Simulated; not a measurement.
A series of calculations on BSi2N2H9

Part 1: Relaxation

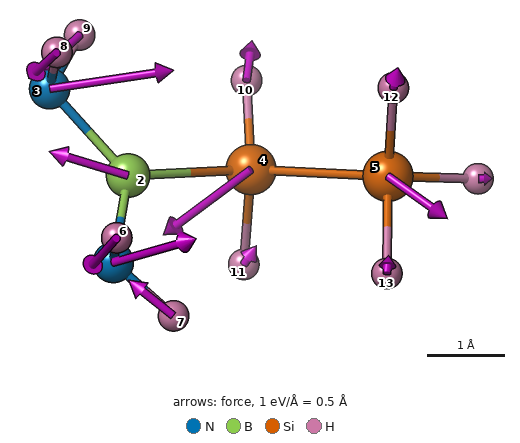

Starting geometry of BSi$_{2}$N$_{2}$H$_{9}$ with the computed forces as purple arrows. Style: ball-and-stick. Shown from a free direction.

The run was meant to prepare an end point of a later path (torsion) calculation, from a guessed geometry; whether the relaxed structure still is that end point isn't judged here.

The calculation used RKS PBE0/6-31G*. Set-up: no spin polarisation; force threshold 0.015 eV/Å; at most 40 steps.

> Is this structure relaxed? If not, where do the atoms go?

It isn't relaxed: the largest force vector, on an N atom, is 3.36 eV/Å. The final displacements follow the starting forces only in part (cosine between the two patterns 0.41). The atom that moves furthest after the best rigid fit is an H atom (0.88 Å). By element the largest moves are H 0.88 Å, N 0.38 Å, Si 0.28 Å, B 0.20 Å. Among the contacts that change: Si–Si 2.175 → 2.341 Å, B–N 1.533 → 1.413 Å, H–N 1.086 → 1.010 Å, H–Si 1.431 → 1.498 Å. Among the angles between lasting bonds that change: B–N–H 103.9° → 122.7°, B–N–H 105.8° → 124.0°, B–N–H 110.3° → 123.8°. After 9 geometry steps the energy has fallen by 1.564 eV. Largest force component: 2.8 eV/Å at the start, 0.0087 eV/Å at the end. Cost: 39 s on 2 threads of Arm Neoverse V1, on a shared host, peak memory 0.23 GiB.

Part 2: Relaxation

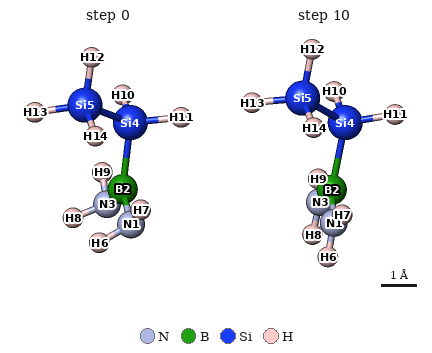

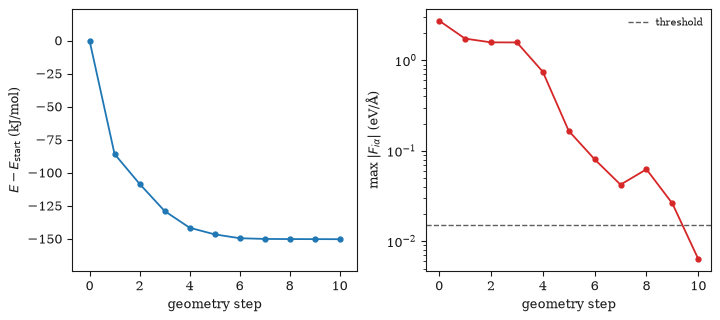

First and last geometry of a relaxation of BSi$_{2}$N$_{2}$H$_{9}$, with the history of the run. A ball-and-stick model, seen from a free direction.

The run was meant to prepare an end point of a later path (torsion) calculation, from a guessed geometry; whether the relaxed structure still is that end point isn't judged here.

These are results of an electronic-structure code, RKS PBE0/6-31G*, not measurements.

The input:
```yaml
crystal:
  periodic: [false, false, false]
  atoms:
    - { symbol: "N", position_ang: [-1.9074, 0.6486, -0.4771] }
    - { symbol: B, position_ang: [-0.9579, -0.4503, -0.6247] }
    - { symbol: "N", position_ang: [-0.9774, -1.2887, -1.9076] }
    - { symbol: Si, position_ang: [0.3692, -0.8228, 0.8214] }
    - { symbol: Si, position_ang: [1.5819, 0.9513, 1.1548] }
    - { symbol: H, position_ang: [-1.7222, 1.4089, -1.2297] }
    - { symbol: H, position_ang: [-1.7735, 1.1651, 0.4352] }
    - { symbol: H, position_ang: [-0.6472, -0.6363, -2.6868] }
    - { symbol: H, position_ang: [-0.1774, -1.982, -1.773] }
    - { symbol: H, position_ang: [1.1447, -1.9781, 0.4871] }
    - { symbol: H, position_ang: [-0.4674, -1.143, 2.0706] }
    - { symbol: H, position_ang: [2.50993, 0.73159, 2.25225] }
    - { symbol: H, position_ang: [2.36612, 1.2832, -0.11243] }
    - { symbol: H, position_ang: [0.68763, 2.08281, 1.46819] }
basis:
  gaussian: { orbitals: "6-31G*" }
hamiltonian:
  xc: pbe0
relax:
  f_tol: 0.015
  max_steps: 40
```

Run as
```bash
dft run input.yaml --threads 2 --pin off --max-ram 3072MiB --backend cpu --events-out ev --progress --plain --runs-dir out
```

**Did the run converge, and what did it change?**

It converged. The energy falls by 150.3 kJ/mol in 10 geometry steps. The largest force component goes from 2.7 to 0.0064 eV/Å. H8 moves most after the best rigid fit: 0.90 Å. By element the largest moves are H 0.90 Å, N 0.39 Å, Si 0.27 Å, B 0.20 Å. Some distances before and after: Si4–Si5 2.175 → 2.340 Å, B2–N3 1.533 → 1.413 Å, N1–H6 1.086 → 1.010 Å, Si4–H10 1.431 → 1.498 Å. Bond angles that change, for instance: B2–N3–H9 103.9° → 122.7°, B2–N3–H8 105.8° → 124.0°, B2–N1–H6 110.3° → 123.8°.

Part 3: Path

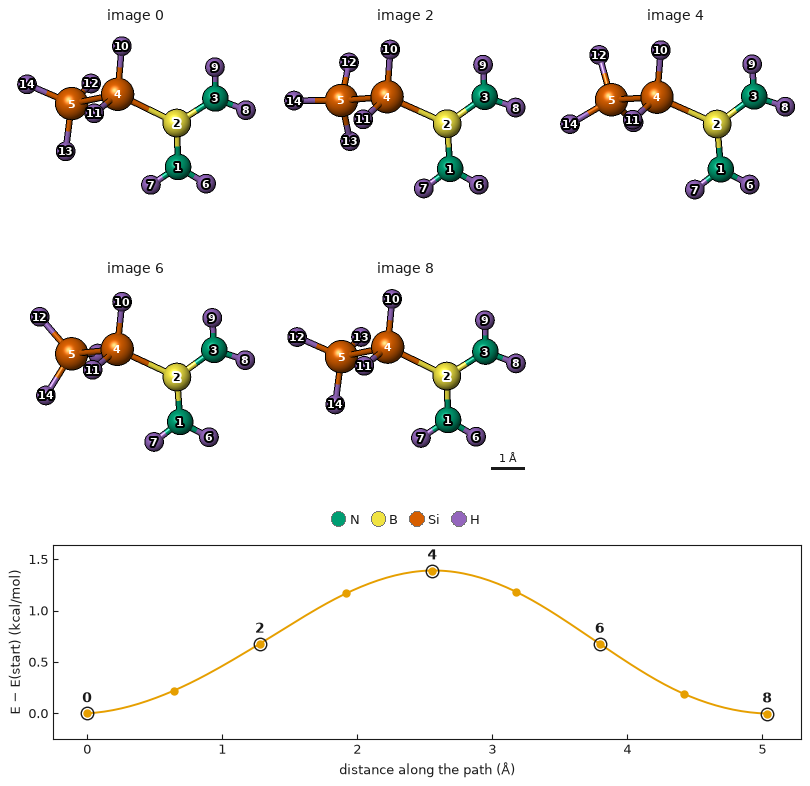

A nudged-elastic-band calculation for BSi2N2H9. Images are numbered from 0 (start) to 8 (end). Style: ball-and-stick. Shown at a tilt.

Method: RKS PBE0/6-31G*. Set-up: 7 movable images; climbing image; force threshold 0.03 eV/Å; iteration limit 54; starting path through a guess of the saddle point.

Question: Describe the mechanism and the energy profile.

Answer: The barrier is about 1.39 kcal/mol in both directions, with image 4 at the top; the ends have the same energy. The motion is a rotation about the Si4–Si5 bond by about 120°. No bond forms or breaks between the ends. Among the angles between lasting bonds that change up to the highest image: B2–Si4–Si5 110.7° → 113.1°. The band is converged. At the top, the vibrational analysis gives one imaginary mode (111i cm⁻¹), as a transition state must have.

Cost: 5.3 min on 2 threads of Arm Neoverse V1 (shared host), peak memory 0.23 GiB.
